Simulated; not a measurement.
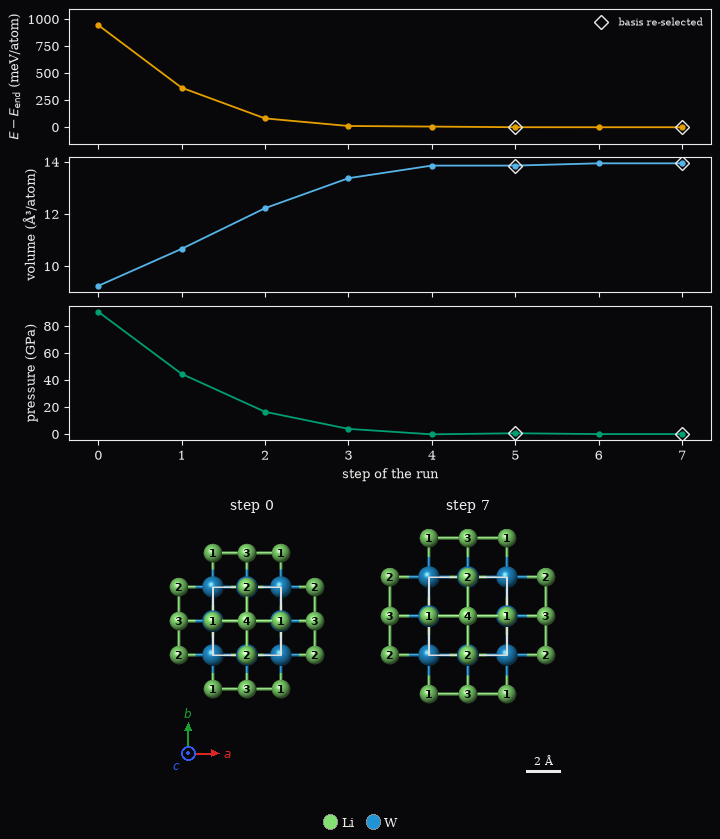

First and last geometry of a relaxation of solid Li4W3 (a generated structure, set up in Pm-3m) (coarse preliminary run), with the history of the run. The picture is a ball-and-stick view of the cell of the calculation, seen along the c axis.

Theory: DFT PBE, scalar-relativistic, plane waves, PAW.

Input
```yaml
crystal:
  lattice:
    - [4.01542531, 0.0, 0.0]
    - [0.0, 4.01542531, 0.0]
    - [0.0, 0.0, 4.01542531]
  atoms:
    - { symbol: Li, position: [0.0, 0.5, 0.5] }
    - { symbol: Li, position: [0.5, 0.0, 0.5] }
    - { symbol: Li, position: [0.5, 0.5, 0.0] }
    - { symbol: Li, position: [0.5, 0.5, 0.5] }
    - { symbol: W, position: [0.5, 0.0, 0.0] }
    - { symbol: W, position: [0.0, 0.5, 0.0] }
    - { symbol: W, position: [0.0, 0.0, 0.5] }
basis:
  ecutwfc: 420
kpoints:
  mp_grid: { grid: [4, 4, 4] }
hamiltonian:
  xc: pbe
scf:
  occupations: { method: gaussian, width: 0.1 }
  lower_state_search: "off"
output:
  forces: true
  stress: true
  eigenvalues: true
relax:
  adjacent_minimum: "off"
  f_tol: 0.04
  max_steps: 70
  cell: { stress_tol: 0.4 }
```

Run as
```bash
dft run input.yaml --threads 1 --pin off --max-ram 2048MiB --backend cpu --events-out ev --progress --plain --runs-dir out
```

**Did the run converge, and what did it change?**

It converged. After 5 accepted moves (7 points after the start) the energy has fallen by 945 meV per atom. All forces vanish by symmetry, so only the cell relaxes. The pressure goes from 90.70 to 0.07 GPa. The SCF was repeated twice at an unchanged geometry on a basis and grid sized afresh for the cell, which shifted the energy by 5.9 meV per atom at most. No atom moves by more than 0.005 Å relative to the cell. Cell: a = b = c 4.015 → 4.604 Å (+14.7 %). Volume +50.8 %. Among the contacts that change: W5–W6 2.839 → 3.256 Å, Li4–W5 2.839 → 3.256 Å, Li1–Li4 2.008 → 2.302 Å, Li1–W6 2.008 → 2.302 Å. The space group stays Pm-3m (No. 221). Cost: 12 s on 1 thread of Arm Neoverse V2, on a shared host, peak memory 0.35 GiB.

Limits of the set-up: the k-point mesh may be coarse for a cell with partly filled bands.
